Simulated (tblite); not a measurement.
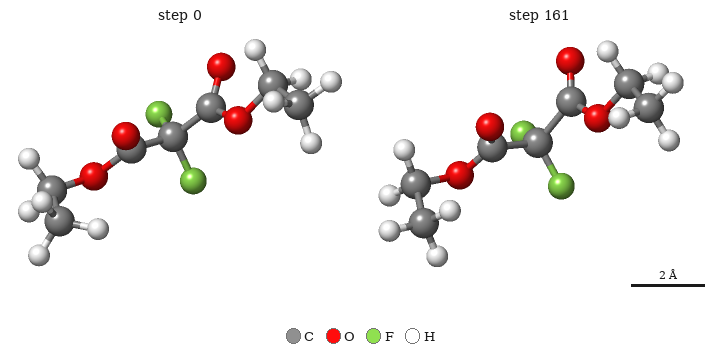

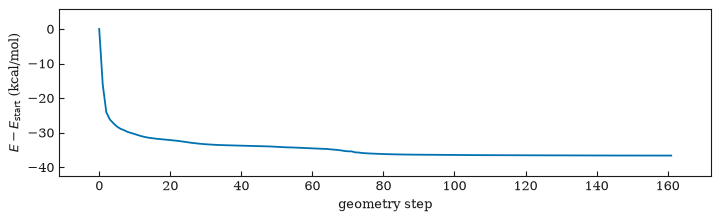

First and last geometry of a relaxation of C7H10F2O4, with the history of the run. The picture is a ball-and-stick view, seen from a free direction.

All numbers below come from tblite 0.8.0, GFN2-xTB geometry optimisation, gas phase. 

Read the history and describe the run.

It converged. Over 161 geometry steps the energy falls by 36.6 kcal/mol. The largest move after the best rigid fit is that of an H atom, 1.34 Å. Largest moves by element: H 1.34 Å, F 0.58 Å, O 0.35 Å, C 0.28 Å. Near-neighbour distances that change, for instance: C–O 1.415 → 1.309 Å, C–C 1.453 → 1.558 Å, C–C 1.464 → 1.548 Å, C–O 1.275 → 1.196 Å. Among the angles between lasting bonds that change: O–C–C 126.9° → 109.4°, O–C–O 115.9° → 127.3°, O–C–O 117.0° → 127.5°. Among other motions, groups turn about C–C by about 55°, C–O by about 20°, C–C by about 20°.

| step | E − E(0), kcal/mol |
| --- | --- |
| 0 | 0.00 |
| 1 | -16.13 |
| 2 | -24.09 |
| 3 | -26.18 |
| 4 | -27.28 |
| 5 | -28.24 |
| 6 | -28.87 |
| 7 | -29.29 |
| 8 | -29.78 |
| 9 | -30.10 |
| 10 | -30.45 |
| 18 | -31.93 |
| 26 | -32.94 |
| 34 | -33.58 |
| 42 | -33.79 |
| 50 | -34.11 |
| 58 | -34.41 |
| 66 | -34.90 |
| 74 | -35.88 |
| 82 | -36.24 |
| 89 | -36.36 |
| 97 | -36.43 |
| 105 | -36.49 |
| 113 | -36.53 |
| 121 | -36.55 |
| 129 | -36.55 |
| 137 | -36.58 |
| 145 | -36.61 |
| 153 | -36.62 |
| 161 | -36.63 |

Run time: the GFN2-xTB geometry optimisation behind this (23 atoms in its input) took 1.5 s of wall time on 2 threads of Intel Xeon Platinum 8488C, with a peak memory of 0.18 GiB. The host was shared with other jobs.
